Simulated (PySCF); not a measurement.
```yaml
atoms:
  - { symbol: C, position_ang: [-3.0224, -0.2256, 0.2183] }
  - { symbol: C, position_ang: [-1.8266, 0.6498, 0.4150] }
  - { symbol: C, position_ang: [-0.5877, 0.2262, 0.3414] }
  - { symbol: C, position_ang: [0.5866, -0.2177, 0.2642] }
  - { symbol: C, position_ang: [1.8241, -0.6457, 0.1919] }
  - { symbol: C, position_ang: [3.0242, 0.2231, 0.3906] }
  - { symbol: H, position_ang: [-2.7240, -1.2496, 0.0077] }
  - { symbol: H, position_ang: [-3.6273, 0.1458, -0.6101] }
  - { symbol: H, position_ang: [-3.6457, -0.2145, 1.1132] }
  - { symbol: H, position_ang: [-2.0257, 1.6929, 0.6303] }
  - { symbol: H, position_ang: [2.0182, -1.6898, -0.0234] }
  - { symbol: H, position_ang: [3.6531, 0.2041, -0.5007] }
  - { symbol: H, position_ang: [2.7310, 1.2496, 0.5958] }
  - { symbol: H, position_ang: [3.6217, -0.1491, 1.2236] }
```

Geometry: GFN2-xTB.

These are results of PBE0/pcSseg-1, SCF density, gas phase, non-relativistic in PySCF, not measurements.

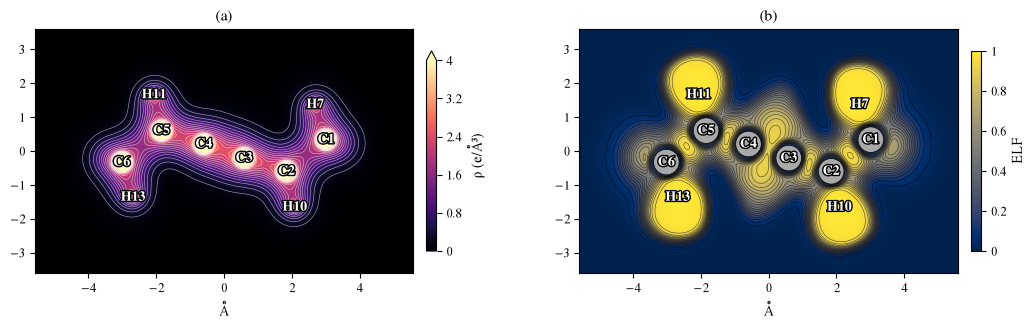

C6H8. (a) electron density; (b) ELF on the plane of atoms C3, C2 and H10. Grey discs cover the atomic cores in the ELF map.

Question: Interpret the plot.

Answer: Atoms in the plane: C and H.
C–C (1.26 Å): ρ at the midpoint is about 2.5 e/Å³; the ELF peaks at about 0.90 between the atoms; a short, multiple covalent bond.
C–H (1.08 Å): ρ is about 2 e/Å³ halfway; the ELF climbs to about 1 towards the hydrogen, as it does in any bond to H: an ordinary covalent bond to hydrogen.
C–C (1.31 Å): ρ is about 2.3 e/Å³ halfway; the ELF peaks at about 0.90 between the atoms (a short, multiple covalent bond).

The PBE0/pcSseg-1 NMR shielding run behind this (14 atoms in its input) took 19 s of wall time on one thread of Arm Neoverse V1, with a peak memory of 0.69 GiB. The host was shared with other jobs.
